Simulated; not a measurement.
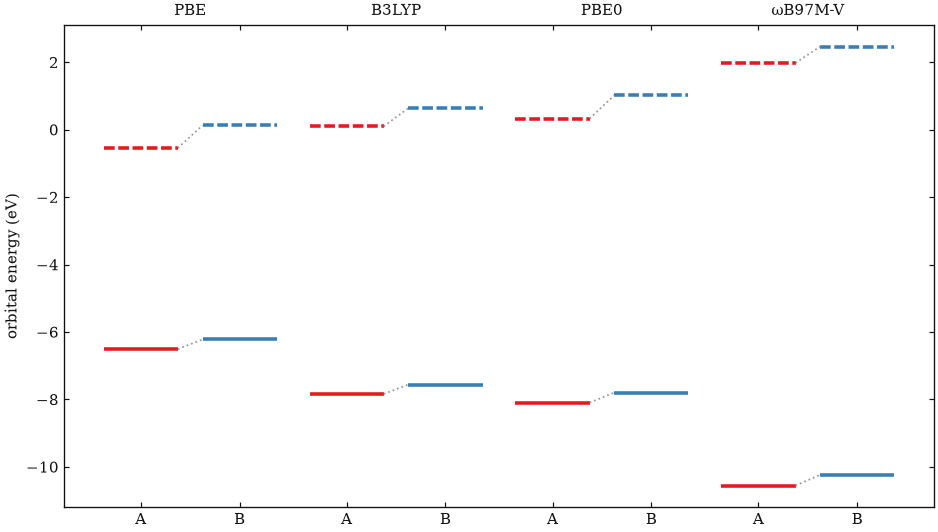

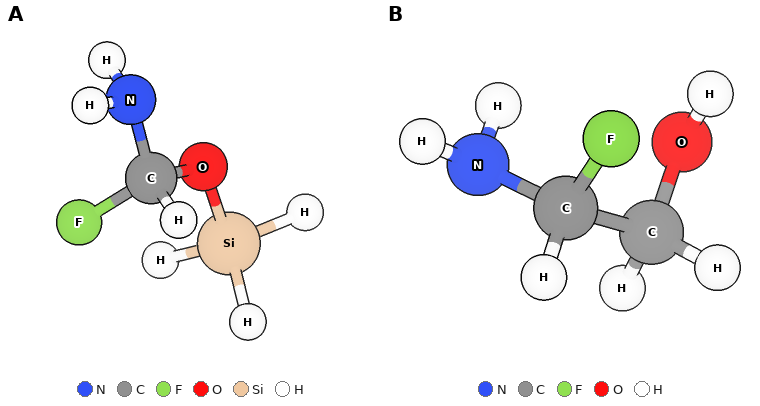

One change: A, CH₆FNOSi (SMILES N[C@@H](F)O[SiH3]), becomes B, C₂H₆FNO (SMILES N[C@H](F)CO). SiH₃O (bound through O) on C is replaced by CH₃O (bound through C). HOMO (solid) and LUMO (dashed) computed in def2-TZVPP at PBE0-D4/def2-TZVP geometries, both minima by their frequencies, gas phase. Empty levels above zero depend strongly on the basis.

What does the change do to HOMO and LUMO?

Answer. PBE: the HOMO rises by 0.29 eV, the LUMO rises by 0.67 eV, and the separation goes from 5.96 to 6.35 eV. B3LYP: the HOMO rises by 0.28 eV, the LUMO rises by 0.54 eV, and the separation goes from 7.93 to 8.20 eV. PBE0: the HOMO rises by 0.30 eV, the LUMO rises by 0.69 eV, and the separation goes from 8.42 to 8.82 eV. ωB97M-V: the HOMO rises by 0.32 eV, the LUMO rises by 0.49 eV, and the separation goes from 12.53 to 12.70 eV.

Do the functionals agree on the effect?

Answer. They agree on the direction for both levels; the HOMO shift lies between 0.28 and 0.32 eV and the LUMO shift between 0.49 and 0.69 eV, while the separations themselves differ by up to 6.6 eV between functionals.

Note: one conformer of each flexible molecule.
